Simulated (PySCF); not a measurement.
# Geometry relaxation, with input and output: Si2H3ClO

Si2H3ClO, multiplicity 3, computed with PBE0-D3(BJ)/def2-SVP geometry optimisation, gas phase (PySCF 2.14.0).

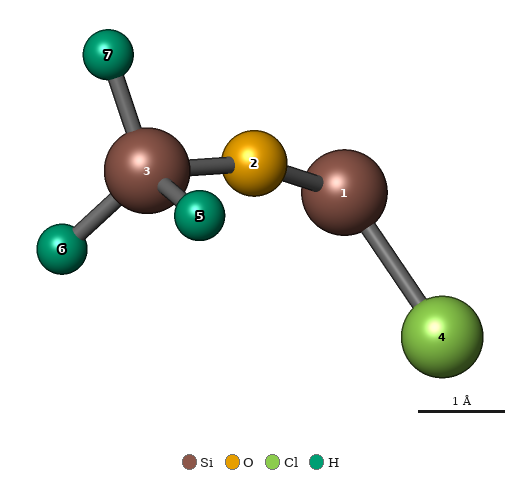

*The structure as given in the input (ball-and-stick view, seen at a tilt; atoms are numbered from 1 in the order of the input).*

Bond lengths as drawn: Cl–Si 2.05 Å, H–Si 1.44 to 1.46 Å and O–Si 1.64 Å.

## Input file
```
{"job": {"xc": "PBE0", "basis": "def2-SVP", "d3": "d3bj", "grid": 2, "kind": "geom", "shake": 0.01}, "charge": 0, "multiplicity": 3}
Si     1.745626     1.225182    -0.139654
O      0.246691     0.612539     0.090316
Si    -1.105337    -0.309471    -0.034473
Cl     3.383171     0.043979     0.206690
H     -0.966606    -1.268487     1.063660
H     -1.104272    -0.983364    -1.323555
H     -2.168655     0.645617     0.114168
```

The first line tells a small driver script what to run in PySCF; the rest is the geometry in Å.

Machine: 1 CPU thread, shared host.

Launch command:
```bash
OMP_NUM_THREADS=1 python <driver script> task.json out
```

## What the program printed
```
step   0  E = -1115.34798690  max force = 0.021563
step   1  E = -1115.35276123  max force = 0.004755
step   2  E = -1115.35304421  max force = 0.002473
step   3  E = -1115.35321965  max force = 0.003112
step   4  E = -1115.35345212  max force = 0.003615
step   5  E = -1115.35378076  max force = 0.007680
step   6  E = -1115.35404588  max force = 0.004999
step   7  E = -1115.35428117  max force = 0.000533
step   8  E = -1115.35430132  max force = 0.000576
step   9  E = -1115.35431799  max force = 0.000480
step  10  E = -1115.35435309  max force = 0.001452
step  11  E = -1115.35437874  max force = 0.000502
step  12  E = -1115.35438371  max force = 0.000176
optimisation converged
```

## Trajectory as extended XYZ (Å, eV, eV/Å), 13 frames, from step=0 to step=12
```
7
Properties=species:S:1:pos:R:3:forces:R:3 step=0 energy=-30350.16462
Si    1.7456    1.2252   -0.1396   -0.2412   0.3968  -0.2035
O     0.2467    0.6125    0.0903    0.7628   0.4714   0.0692
Si   -1.1053   -0.3095   -0.0345    0.7960  -0.0712   0.2303
Cl    3.3832    0.0440    0.2067    0.3818  -0.3104   0.1130
H    -0.9666   -1.2685    1.0637   -0.3620  -0.4685   0.3484
H    -1.1043   -0.9834   -1.3236   -0.2286  -0.4023  -0.6571
H    -2.1687    0.6456    0.1142   -1.1088   0.3842   0.0998
7
Properties=species:S:1:pos:R:3:forces:R:3 step=1 energy=-30350.29453
Si    1.8803    1.2755   -0.1742    0.1816  -0.2445   0.0031
O     0.3907    0.6595    0.1525   -0.1697  -0.0496   0.0889
Si   -0.9908   -0.2655    0.0230    0.0573   0.0118   0.0356
Cl    3.5375    0.0769    0.2712   -0.2205   0.1889  -0.0533
H    -1.0015   -1.2743    1.1239    0.0743   0.0081  -0.0623
H    -1.0529   -0.9441   -1.3052    0.0545  -0.0076   0.0055
H    -2.1861    0.6072    0.1787    0.0226   0.0928  -0.0174
7
Properties=species:S:1:pos:R:3:forces:R:3 step=2 energy=-30350.30223
Si    1.8697    1.2612   -0.1849    0.1037  -0.1144  -0.0455
O     0.3827    0.6528    0.1619   -0.0247   0.0360   0.1272
Si   -0.9944   -0.2683    0.0266   -0.0020   0.0161  -0.0350
Cl    3.5293    0.0896    0.2752   -0.1030   0.0891  -0.0186
H    -0.9947   -1.2804    1.1205    0.0135  -0.0175  -0.0176
H    -1.0366   -0.9434   -1.3040    0.0016  -0.0179   0.0001
H    -2.1787    0.6237    0.1746    0.0109   0.0086  -0.0104
7
Properties=species:S:1:pos:R:3:forces:R:3 step=3 energy=-30350.30701
Si    1.8611    1.2440   -0.2054   -0.0021   0.0235  -0.1058
O     0.3782    0.6497    0.1800    0.0405   0.0678   0.1600
Si   -0.9960   -0.2697    0.0304   -0.0286  -0.0153  -0.0859
Cl    3.5259    0.1123    0.2841    0.0341  -0.0235   0.0230
H    -0.9967   -1.2903    1.1148   -0.0187  -0.0134   0.0117
H    -1.0215   -0.9436   -1.3019   -0.0195  -0.0066  -0.0023
H    -2.1739    0.6328    0.1680   -0.0057  -0.0325  -0.0008
7
Properties=species:S:1:pos:R:3:forces:R:3 step=4 energy=-30350.31333
Si    1.8480    1.2167   -0.2430   -0.1248   0.1487  -0.1735
O     0.3738    0.6503    0.2160    0.0846   0.0857   0.1859
Si   -0.9958   -0.2704    0.0361   -0.0454  -0.0597  -0.1232
Cl    3.5249    0.1469    0.2957    0.1770  -0.1328   0.0716
H    -1.0066   -1.3034    1.1078   -0.0420  -0.0001   0.0362
H    -0.9948   -0.9408   -1.2991   -0.0278   0.0137  -0.0052
H    -2.1724    0.6359    0.1564   -0.0217  -0.0555   0.0081
7
Properties=species:S:1:pos:R:3:forces:R:3 step=5 energy=-30350.32228
Si    1.8071    1.1359   -0.3291   -0.2748   0.3058  -0.2730
O     0.3671    0.6548    0.3154    0.1040   0.0780   0.1551
Si   -0.9912   -0.2687    0.0505   -0.0886  -0.1386  -0.1269
Cl    3.5270    0.2252    0.3032    0.3949  -0.2439   0.1686
H    -1.0435   -1.3251    1.0971   -0.0717   0.0193   0.0650
H    -0.9191   -0.9251   -1.2912   -0.0213   0.0533  -0.0038
H    -2.1703    0.6383    0.1240   -0.0426  -0.0740   0.0150
7
Properties=species:S:1:pos:R:3:forces:R:3 step=6 energy=-30350.32949
Si    1.8057    1.1358   -0.3371   -0.2020   0.1948  -0.1778
O     0.3680    0.6597    0.3234    0.0759   0.0556   0.1103
Si   -0.9897   -0.2690    0.0511   -0.0482  -0.0989  -0.0911
Cl    3.5322    0.2241    0.3046    0.2571  -0.1632   0.1112
H    -1.0522   -1.3242    1.0995   -0.0432   0.0226   0.0433
H    -0.9096   -0.9184   -1.2927   -0.0123   0.0361  -0.0065
H    -2.1771    0.6272    0.1210   -0.0273  -0.0469   0.0106
7
Properties=species:S:1:pos:R:3:forces:R:3 step=7 energy=-30350.33589
Si    1.7871    1.1211   -0.3639   -0.0161   0.0174   0.0118
O     0.3660    0.6743    0.3636    0.0099   0.0132  -0.0060
Si   -0.9829   -0.2692    0.0532   -0.0079  -0.0274   0.0019
Cl    3.5342    0.2284    0.3039    0.0087  -0.0159  -0.0029
H    -1.0720   -1.3215    1.1038    0.0031   0.0051   0.0031
H    -0.8653   -0.8993   -1.2958    0.0053   0.0051  -0.0013
H    -2.1899    0.6013    0.1050   -0.0030   0.0026  -0.0066
7
Properties=species:S:1:pos:R:3:forces:R:3 step=8 energy=-30350.33644
Si    1.7934    1.1450   -0.3471    0.0034  -0.0296   0.0261
O     0.3643    0.6803    0.3508   -0.0059   0.0171   0.0094
Si   -0.9823   -0.2697    0.0509    0.0139  -0.0025  -0.0073
Cl    3.5264    0.2037    0.2999   -0.0244   0.0095  -0.0204
H    -1.0615   -1.3177    1.1065    0.0069   0.0026  -0.0027
H    -0.8692   -0.9009   -1.2978    0.0032  -0.0034  -0.0005
H    -2.1939    0.5945    0.1066    0.0029   0.0063  -0.0046
7
Properties=species:S:1:pos:R:3:forces:R:3 step=9 energy=-30350.33690
Si    1.7889    1.1482   -0.3428    0.0149  -0.0247   0.0243
O     0.3611    0.6859    0.3591   -0.0113   0.0172   0.0081
Si   -0.9803   -0.2690    0.0512    0.0096  -0.0008  -0.0048
Cl    3.5194    0.1950    0.2928   -0.0205   0.0089  -0.0209
H    -1.0602   -1.3168    1.1068    0.0027   0.0004  -0.0031
H    -0.8567   -0.8993   -1.2971    0.0022  -0.0040   0.0003
H    -2.1950    0.5913    0.0999    0.0025   0.0030  -0.0039
7
Properties=species:S:1:pos:R:3:forces:R:3 step=10 energy=-30350.33785
Si    1.7571    1.1955   -0.2777    0.0746   0.0026   0.0018
O     0.3304    0.7415    0.4295   -0.0376   0.0084   0.0028
Si   -0.9604   -0.2606    0.0531   -0.0137   0.0168   0.0059
Cl    3.4433    0.0882    0.2053    0.0055   0.0157  -0.0121
H    -1.0504   -1.3045    1.1107   -0.0214  -0.0176  -0.0050
H    -0.7397   -0.8857   -1.2851   -0.0062  -0.0096   0.0043
H    -2.2031    0.5607    0.0342   -0.0013  -0.0162   0.0025
7
Properties=species:S:1:pos:R:3:forces:R:3 step=11 energy=-30350.33855
Si    1.7693    1.1842   -0.2919    0.0258   0.0020   0.0032
O     0.3396    0.7246    0.4075   -0.0179   0.0040   0.0060
Si   -0.9674   -0.2632    0.0521   -0.0035   0.0071  -0.0024
Cl    3.4714    0.1208    0.2298    0.0041   0.0019  -0.0092
H    -1.0570   -1.3091    1.1083   -0.0080  -0.0053  -0.0008
H    -0.7770   -0.8924   -1.2888   -0.0004  -0.0034   0.0018
H    -2.2018    0.5703    0.0529   -0.0001  -0.0062   0.0015
7
Properties=species:S:1:pos:R:3:forces:R:3 step=12 energy=-30350.33868
Si    1.7690    1.1916   -0.2800    0.0090   0.0029   0.0001
O     0.3368    0.7292    0.4133   -0.0085  -0.0017   0.0053
Si   -0.9660   -0.2624    0.0521   -0.0017   0.0054  -0.0035
Cl    3.4669    0.1103    0.2173    0.0056   0.0006  -0.0031
H    -1.0597   -1.3081    1.1082   -0.0040  -0.0024  -0.0004
H    -0.7672   -0.8929   -1.2870    0.0002  -0.0017   0.0006
H    -2.2027    0.5675    0.0459   -0.0006  -0.0031   0.0011
```

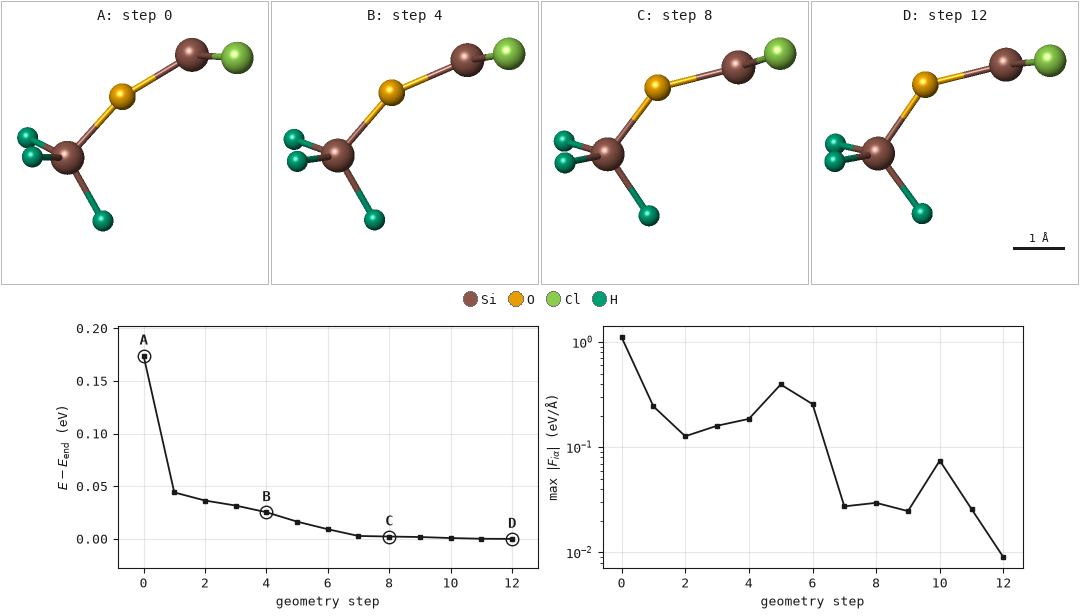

*Frames of the relaxation (ball-and-stick view, seen at a tilt) above the curves, on which the letters mark them (steps are counted from 0).*

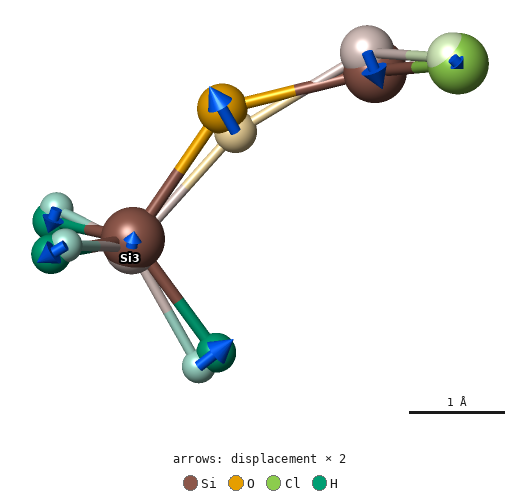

*Start (faint) and end (solid) with the displacements as blue arrows, magnified 2 times (ball-and-stick view, seen at a tilt). The two geometries are laid on each other by the best rigid fit.*

The largest move after the best rigid fit is that of O2, 0.30 Å. By element the largest moves are O 0.30 Å, H 0.24 Å, Si 0.22 Å, Cl 0.08 Å. Among the contacts that change: Si3–H7 1.437 → 1.489 Å, Si3–H6 1.455 → 1.493 Å, O2–Si3 1.641 → 1.677 Å, Si1–Cl4 2.049 → 2.073 Å. Among the angles that change: Si1–O2–Si3 162.7° → 138.3°, H5–Si3–H7 115.3° → 110.0°, O2–Si3–H5 103.5° → 108.1°. The energy falls by 0.174 eV in 12 geometry steps. Largest force component: 1.1 eV/Å at the start, 0.009 eV/Å at the end. (Atoms are counted from 1 in the order of the input.)

## Summary

- outcome: converged
- total energy: −1115.354384 hartree
- ⟨S²⟩: 2.002
- dipole moment: 1.48 D
- point group: C1
- wall time: 95 s
- peak memory: 0.43 GiB

Hardware: one thread of Arm Neoverse N1. The machine was shared with other jobs.
